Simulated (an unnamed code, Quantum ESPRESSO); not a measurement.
# Rh(100), 3 layers, 2×2 cell, Na on a bridge site: simulated STM images, part 3 of 5

Wanted: constant-height and constant-current maps of Rh(100), 3 layers, 2×2 cell, Na on a bridge site.

Quantum ESPRESSO 7.5; plane-wave DFT, PBEsol, GBRV ultrasoft pseudopotentials; geometry and cross-check by the unnamed code with PAW datasets.

So far. Step 2 (Relaxation with the unnamed code): The relaxation lowers the energy by 14 meV an atom. Held were the atoms numbered 1, 2, 3 and 4; the forces quoted are those on the free ones. Step 4 (Electrostatic potential): The vacuum slopes by 271 meV/Å, alike on both sides: the field of the images of an uncorrected polar slab, so these levels are no clean work functions.

## (5) Non-self-consistent run on a denser mesh

An energy window needs more k-points and empty bands than the ground state, and tightly converged tails in the vacuum.

File nscf.in:

```
&control
  prefix = 'nscf'
  outdir = './out'
  pseudo_dir = './pseudo'
  calculation = 'nscf'
/
&system
  ibrav = 0
  nat = 13
  ntyp = 2
  ecutwfc = 40
  ecutrho = 200
  occupations = 'smearing'
  smearing = 'gaussian'
  degauss = 0.01
  nbnd = 108
/
&electrons
  conv_thr = 1e-09
  mixing_beta = 0.4
  electron_maxstep = 120
  mixing_mode = 'local-TF'
  diago_full_acc = .true.
/
ATOMIC_SPECIES
  Rh  102.9055  rh_pbesol_v1.4.uspp.F.UPF
  Na  22.9898  na_pbesol_v1.5.uspp.F.UPF
CELL_PARAMETERS angstrom
  5.37401153700000 0.00000000000000 0.00000000000000
  0.00000000000000 5.37401153700000 0.00000000000000
  0.00000000000000 0.00000000000000 20.80000000000000
ATOMIC_POSITIONS crystal
  Rh  0.000000000000 0.000000000000 0.360576923100
  Rh  0.000000000000 0.500000000000 0.360576923100
  Rh  0.500000000000 0.000000000000 0.360576923100
  Rh  0.500000000000 0.500000000000 0.360576923100
  Rh  0.250000000000 0.250708048517 0.450420611261
  Rh  0.250000000000 0.749291951483 0.450420611261
  Rh  0.750000000000 0.251601785897 0.450226190222
  Rh  0.750000000000 0.748398214103 0.450226190222
  Rh  -0.002205126283 0.000000000000 0.538251546574
  Rh  0.000345428361 0.500000000000 0.540843975301
  Rh  0.502205126283 0.000000000000 0.538251546574
  Rh  0.499654571639 0.500000000000 0.540843975301
  Na  0.250000000000 0.000000000000 0.657340554846
K_POINTS automatic
  8 8 1 0 0 0
```

On the command line:

```sh
$ cp -r out/scf.save out/nscf.save
$ cp out/scf.xml out/nscf.xml
$ OMP_NUM_THREADS=1 mpirun -n 8 pw.x -nk 1 -in nscf.in > nscf.out
```

Log:

```text
[banner, memory and clock lines left out]
Program PWSCF v.7.5 starts
[citation notice left out]

[...]
Message from routine setup:
[...]
bravais-lattice index     =            0
     lattice parameter (alat)  =      10.1554  a.u.
     unit-cell volume          =    4053.7515 (a.u.)^3
     number of atoms/cell      =           13
     number of atomic types    =            2
     number of electrons       =       189.00
     number of Kohn-Sham states=          108
     kinetic-energy cutoff     =      40.0000  Ry
     charge density cutoff     =     200.0000  Ry
     Exchange-correlation= SLA  PW   PSX  PSC
                           (   1   4  10   8   0   0   0)

[...]
PseudoPot. # 1 for Rh read from file:
     ./pseudo/rh_pbesol_v1.4.uspp.F.UPF
     Pseudo is Ultrasoft + core correction, Zval = 15.0
     Generated by new atomic code, or converted to UPF format
     Using radial grid of  969 points,  7 beta functions with:
                l(1) =   0
                l(2) =   0
                l(3) =   1
                l(4) =   1
                l(5) =   2
                l(6) =   2
                l(7) =   2
     Q(r) pseudized with  8 coefficients,  rinner =    1.200   1.200   1.200
                                                       1.200   1.200

     PseudoPot. # 2 for Na read from file:
     ./pseudo/na_pbesol_v1.5.uspp.F.UPF
     Pseudo is Ultrasoft, Zval =  9.0
     Generated by new atomic code, or converted to UPF format
     Using radial grid of  819 points,  5 beta functions with:
                l(1) =   0
                l(2) =   0
                l(3) =   1
                l(4) =   1
                l(5) =   2
     Q(r) pseudized with  8 coefficients,  rinner =    1.250   1.250   1.250
                                                       1.250   1.250

     atomic species   valence    mass     pseudopotential
     Rh               15.00   102.90550     Rh( 1.00)
     Na                9.00    22.98980     Na( 1.00)

      4 Sym. Ops. (no inversion) found ( 2 have fractional translation)

[...]
number of k points=    25  Gaussian smearing, width (Ry)=  0.0100
[...]
Dense  grid:   193641 G-vectors     FFT dimensions: (  48,  45, 180)

     Smooth grid:   138543 G-vectors     FFT dimensions: (  48,  45, 160)

     The potential is recalculated from file :
     ./out/nscf.save/charge-density

     negative rho (up, down):  6.768E-01 0.000E+00
     Starting wfcs are  149 randomized atomic wfcs

     Band Structure Calculation
     Davidson diagonalization with overlap
     c_bands:  1 eigenvalues not converged
     c_bands:  1 eigenvalues not converged
     c_bands:  1 eigenvalues not converged

     ethr =  5.29E-13,  avg # of iterations = 57.8

     End of band structure calculation

          k = 0.0000 0.0000 0.0000 ( 17363 PWs)   bands (ev):

   -49.3228 -43.5216 -43.5209 -43.4663 -43.4649 -43.3594 -43.3457 -43.3437
   -43.1936 -43.0890 -43.0881 -43.0361 -43.0349 -42.8630 -42.8535 -42.8140
   -42.8079 -42.7533 -42.7515 -42.7319 -42.7302 -42.5553 -42.5178 -42.5083
   -42.4878 -42.4820 -42.4688 -42.4483 -42.4442 -42.4435 -42.4317 -42.4317
   -42.4275 -42.4209 -42.4208 -42.3985 -42.3975 -21.4147 -21.4038 -21.3927
    -3.5394  -2.3481  -2.1963  -2.0662  -2.0186  -2.0098  -1.8947  -1.8894
    -1.8643  -1.7239  -1.7185  -1.5378  -0.9061  -0.6777  -0.2819  -0.2746
     0.1536   0.1565   0.2419   0.2533   0.2685   0.5213   0.5290   0.7125
     0.7177   0.7703   0.7895   0.9453   0.9456   0.9555   0.9580   1.0067
     1.0145   1.5038   2.1694   2.1715   2.2257   2.2581   2.2747   2.7537
     2.7642   2.7854   2.8415   3.0867   3.0871   3.1278   3.2225   3.2300
     3.4909   3.5301   3.5593   3.7537   3.7782   3.7844   3.7856   4.0290
     4.0320   4.1670   4.1678   4.1715   4.4158   4.7036   4.8482   4.8639
     4.9564   4.9971   5.7495   6.1138

          k = 0.0000 0.1250 0.0000 ( 17325 PWs)   bands (ev):

   -49.3228 -43.5182 -43.5064 -43.4662 -43.4516 -43.3571 -43.3436 -43.3386
   -43.2007 -43.1065 -43.0869 -43.0553 -43.0381 -42.8560 -42.8387 -42.8045
   -42.8002 -42.7548 -42.7397 -42.7319 -42.7254 -42.5508 -42.5169 -42.5060
   -42.4875 -42.4864 -42.4817 -42.4588 -42.4482 -42.4439 -42.4361 -42.4319
   -42.4299 -42.4280 -42.4202 -42.4119 -42.3983 -21.4147 -21.4038 -21.3927
    -3.4414  -2.2801  -2.1281  -2.0123  -1.9935  -1.9259  -1.8475  -1.8436
    -1.8043  -1.7002  -1.6657  -1.4602  -0.8295  -0.6327  -0.4385  -0.1430
     0.0889   0.1352   0.1809   0.2998   0.3271   0.3306   0.4576   0.5885
     0.7160   0.7863   0.8190   0.8840   0.9437   0.9679   0.9987   1.0285
     1.3182   1.6142   1.7631   2.1400   2.2245   2.2580   2.4283   2.4913
     2.7143   2.7527   2.9090   2.9870   3.0383   3.1766   3.2095   3.3160
     3.3685   3.4486   3.4725   3.6396   3.6779   3.7480   3.8358   3.8461
     3.8706   4.0150   4.1057   4.2323   4.2389   4.4350   4.6855   4.8519
     4.9100   5.0829   5.4367   6.0473

[...]
the Fermi energy is     3.4745 ev
     (compare with:     3.4863 eV, computed in scf)

[...]
```

Read from the output:

* Fermi energy: 3.474 eV

Routines nest. By routine:

```tsv
routine	calls
PWSCF	1
electrons	1
c_bands	1
cegterg	83
h_psi	1552
vloc_psi	1552
fftw	147018
cdiaghg	1469
h_psi:calbec	1552
calbec	1552
add_vuspsi	1552
s_psi	1552
g_psi	1444
init_run	1
```

## (6) States from -0.5 to 0 eV

plot_num = 10 sums |ψ|² between emin and emax. In the Tersoff-Hamann picture the current is taken as proportional to this sum, best at low bias; filled states show at negative sample bias.

File ildos0.in:

```
&inputpp
  prefix = 'nscf'
  outdir = './out'
  filplot = 'ildos0.dat'
  plot_num = 10
  emin = 2.9745
  emax = 3.4745
/
```

On the command line:

```sh
$ OMP_NUM_THREADS=1 mpirun -n 8 pp.x -in ildos0.in > ildos0.out
```

Log:

```text
[banner, memory and clock lines left out]
Program POST-PROC v.7.5 starts

          URL

     ./out/nscf.save/

     IMPORTANT: XC functional enforced from input :
     Exchange-correlation= PBESOL
                           (   1   4  10   8   0   0   0)
     Any further DFT definition will be discarded
     Please, verify this is what you really want

     negative rho (up, down):  6.768E-01 0.000E+00

     Calling punch_plot, plot_num =  10
     Writing data to file  ildos0.dat
     Message from routine chdens:
     namelist plot not found or invalid, exiting
```

Numbers from this step:

- corrugation, -0.5 to 0 eV, current set at 2.5 Å: 0.8348 Å
- corrugation, -0.5 to 0 eV, current set at 3.5 Å: 0.5443 Å
- decay constant κ of the states from -0.5 to 0 eV (the density falls as exp(−2κz)): 0.8016 Å⁻¹

Window -0.5 to 0 eV. Planar mean of the window's density against height over the top atom:

```tsv
height over the top atom (Å)	planar mean of the window's density (e/Å³)
1.50	5.9e-4
1.70	4.5e-4
1.90	3.5e-4
2.10	2.6e-4
2.30	2.0e-4
2.50	1.5e-4
2.70	1.1e-4
2.90	7.9e-5
3.10	5.8e-5
3.30	4.2e-5
3.50	3.0e-5
3.70	2.2e-5
3.90	1.5e-5
4.10	1.1e-5
4.30	7.8e-6
4.50	5.5e-6
4.70	4.0e-6
4.90	2.8e-6
```

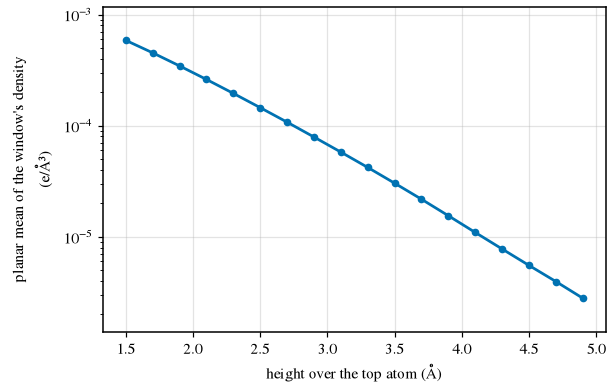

Planar mean of the window's density, plotted against height over the top atom.

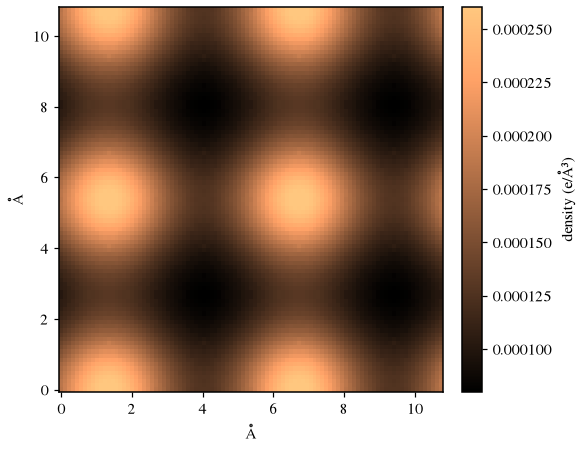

Density over a1 and a2. Window -0.5 to 0 eV about the Fermi level; constant height, 2.5 Å over the top atom. The cell is repeated, with its origin at the lower left corner.

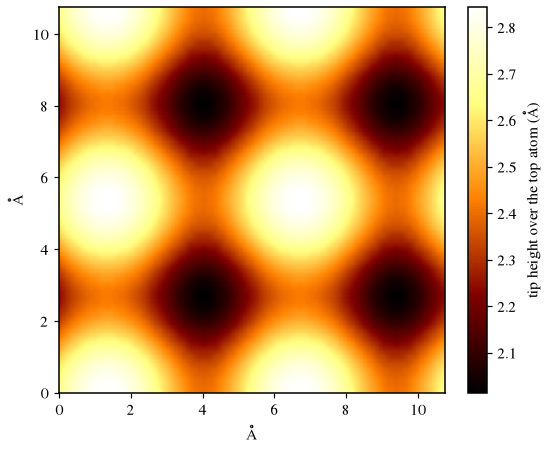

Tip height over the top atom over a1 and a2. Window -0.5 to 0 eV about the Fermi level; constant current, set by the mean density at 2.5 Å. The cell is repeated, with its origin at the lower left corner.

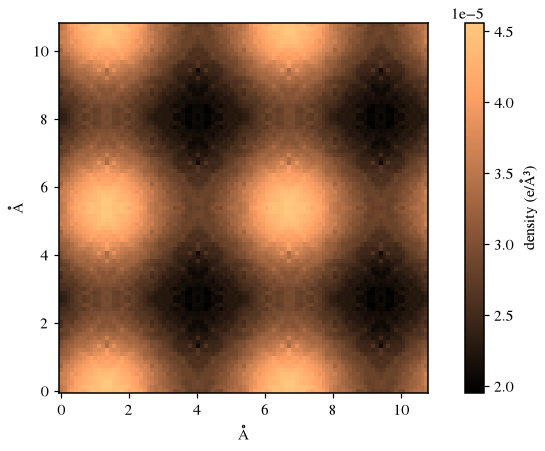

Density over a1 and a2. Window -0.5 to 0 eV about the Fermi level; constant height, 3.5 Å over the top atom. The cell is repeated, with its origin at the lower left corner.

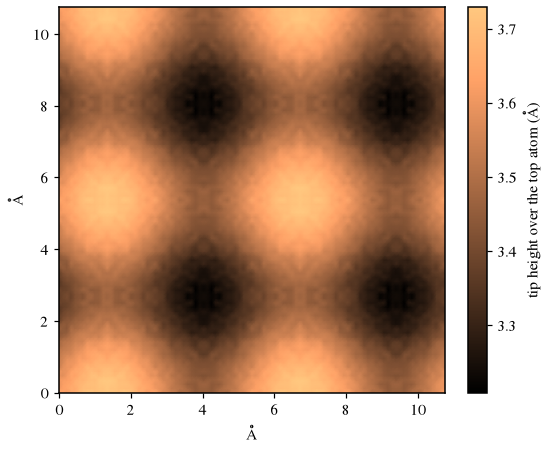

Tip height over the top atom over a1 and a2. Window -0.5 to 0 eV about the Fermi level; constant current, set by the mean density at 3.5 Å. The cell is repeated, with its origin at the lower left corner.

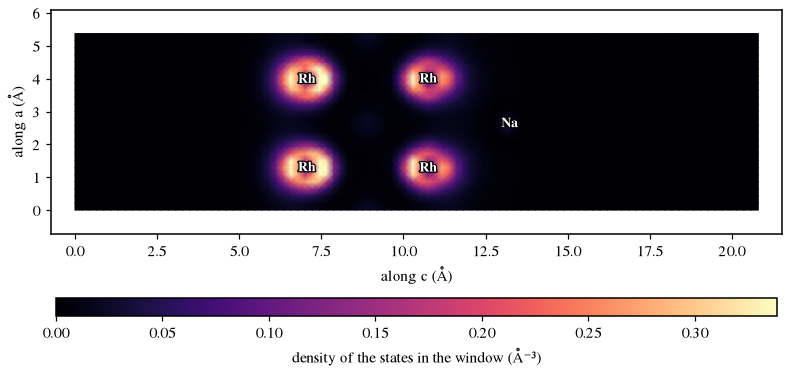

Density of the states in the window in the ca plane at fractional y = 0.000, with atoms of Rh and Na within 0.2 Å of it. The map starts off the cell's origin, so that atoms lie inside it.

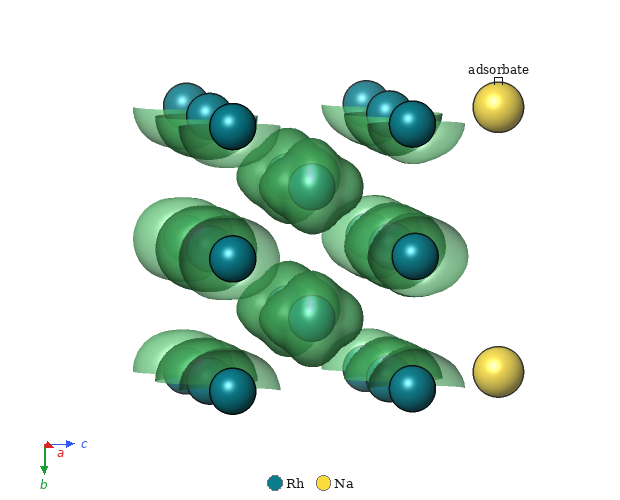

Surface of density of the states in the window = 0.062 Å⁻³, which holds about 70 % of the integral of its size.

Shared out to the nearest atoms, the density of the states in the window has 98 % on Rh; its largest share on one atom is 9 % (Rh1), and it takes 10 of the 13 atoms to pass 80 %.

## (7) States from 0 to 0.5 eV

File ildos1.in:

```
&inputpp
  prefix = 'nscf'
  outdir = './out'
  filplot = 'ildos1.dat'
  plot_num = 10
  emin = 3.4745
  emax = 3.9745
/
```

On the command line:

```sh
$ OMP_NUM_THREADS=1 mpirun -n 8 pp.x -in ildos1.in > ildos1.out
```

This step gave:

```
corrugation, 0 to 0.5 eV, current set at 2.5 Å                                   : 0.9055 Å
corrugation, 0 to 0.5 eV, current set at 3.5 Å                                   : 0.5857 Å
decay constant κ of the states from 0 to 0.5 eV (the density falls as exp(−2κz)) : 0.7671 Å⁻¹
```

Window 0 to 0.5 eV. Planar mean of the window's density against height over the top atom:

```tsv
height over the top atom (Å)	planar mean of the window's density (e/Å³)
1.50	5.7e-4
1.70	4.5e-4
1.90	3.5e-4
2.10	2.7e-4
2.30	2.0e-4
2.50	1.5e-4
2.70	1.1e-4
2.90	8.5e-5
3.10	6.3e-5
3.30	4.7e-5
3.50	3.4e-5
3.70	2.5e-5
3.90	1.8e-5
4.10	1.3e-5
4.30	9.2e-6
4.50	6.6e-6
4.70	4.8e-6
4.90	3.4e-6
```

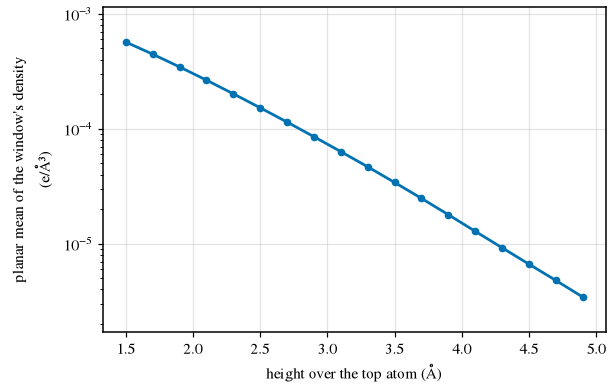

Planar mean of the window's density, plotted against height over the top atom.

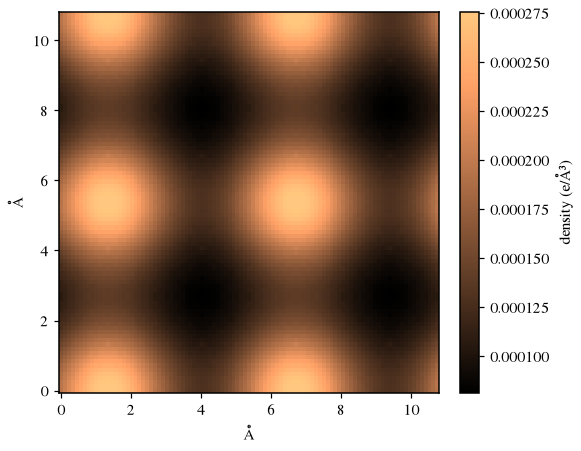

Density over a1 and a2. Window 0 to 0.5 eV about the Fermi level; constant height, 2.5 Å over the top atom. The cell is repeated, with its origin at the lower left corner.

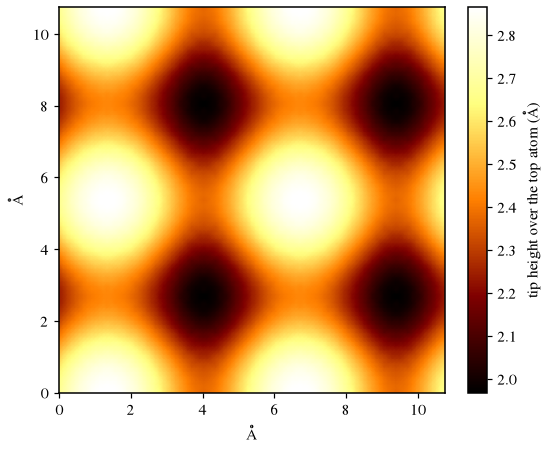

Tip height over the top atom over a1 and a2. Window 0 to 0.5 eV about the Fermi level; constant current, set by the mean density at 2.5 Å. The cell is repeated, with its origin at the lower left corner.

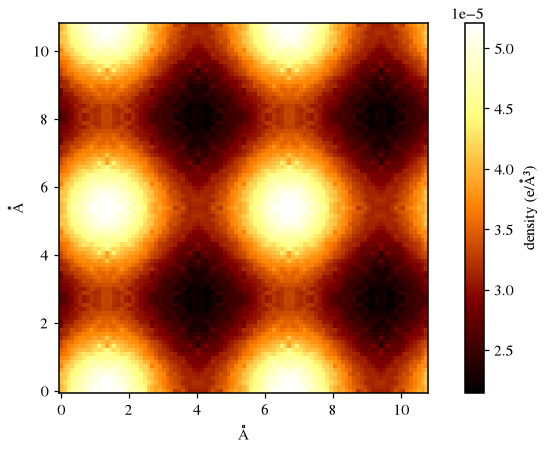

Density over a1 and a2. Window 0 to 0.5 eV about the Fermi level; constant height, 3.5 Å over the top atom. The cell is repeated, with its origin at the lower left corner.

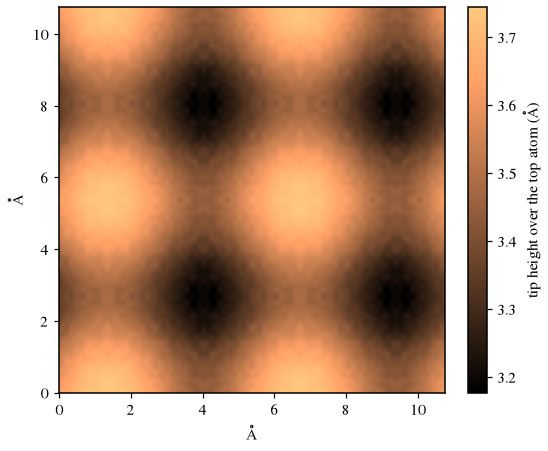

Tip height over the top atom over a1 and a2. Window 0 to 0.5 eV about the Fermi level; constant current, set by the mean density at 3.5 Å. The cell is repeated, with its origin at the lower left corner.

## (8) States from -1.5 to 0 eV

File ildos2.in:

```
&inputpp
  prefix = 'nscf'
  outdir = './out'
  filplot = 'ildos2.dat'
  plot_num = 10
  emin = 1.9745
  emax = 3.4745
/
```

On the command line:

```sh
$ OMP_NUM_THREADS=1 mpirun -n 8 pp.x -in ildos2.in > ildos2.out
```

Read from the output:

| Item | Value |
| --- | --- |
| corrugation, -1.5 to 0 eV, current set at 2.5 Å | 0.8050 Å |
| corrugation, -1.5 to 0 eV, current set at 3.5 Å | 0.5873 Å |
| decay constant κ of the states from -1.5 to 0 eV (the density falls as exp(−2κz)) | 0.8590 Å⁻¹ |

Window -1.5 to 0 eV. Table of planar mean of the window's density by height over the top atom:

```tsv
height over the top atom (Å)	planar mean of the window's density (e/Å³)
1.50	0.00114
1.70	8.5e-4
1.90	6.3e-4
2.10	4.6e-4
2.30	3.4e-4
2.50	2.4e-4
2.70	1.8e-4
2.90	1.3e-4
3.10	9.0e-5
3.30	6.4e-5
3.50	4.5e-5
3.70	3.2e-5
3.90	2.2e-5
4.10	1.5e-5
4.30	1.1e-5
4.50	7.5e-6
4.70	5.4e-6
4.90	3.8e-6
```

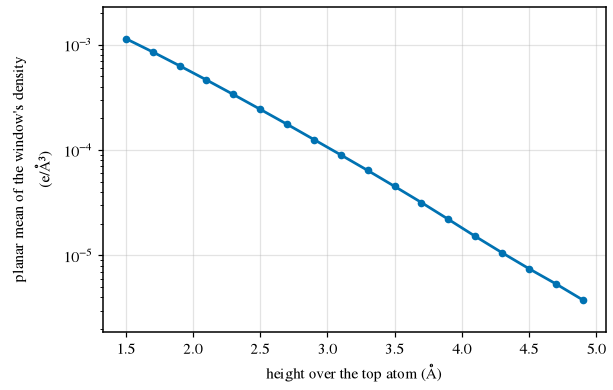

Planar mean of the window's density, plotted against height over the top atom.

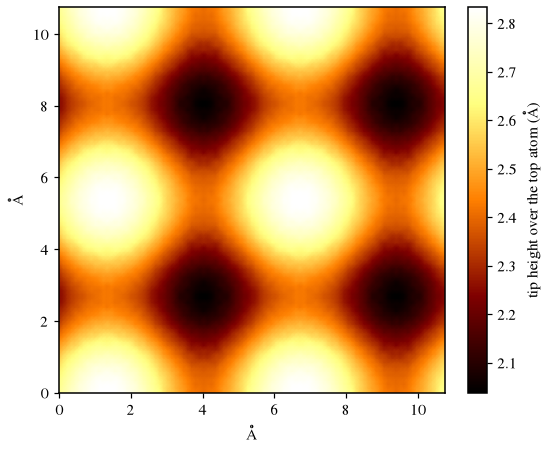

Tip height over the top atom over a1 and a2. Window -1.5 to 0 eV about the Fermi level; constant current, set by the mean density at 2.5 Å. The cell is repeated, with its origin at the lower left corner.

(Part 3 of 5 ends here.)

[Logs are printed without paths, hosts, clocks, repeated set-up lines and the standing remarks that a program may print on its own settings, such as how far it seeks lower states.]

[Hosts, paths, dates, database ids (printed as entryN), source tags and the programs' standing remarks are cut or masked in the printed files.]

[Maps of the electrostatic potential energy from the unnamed code leave out the sawtooth potential of an applied field or a dipole correction, so their vacuum need not be flat; planar profiles and work functions include it.]
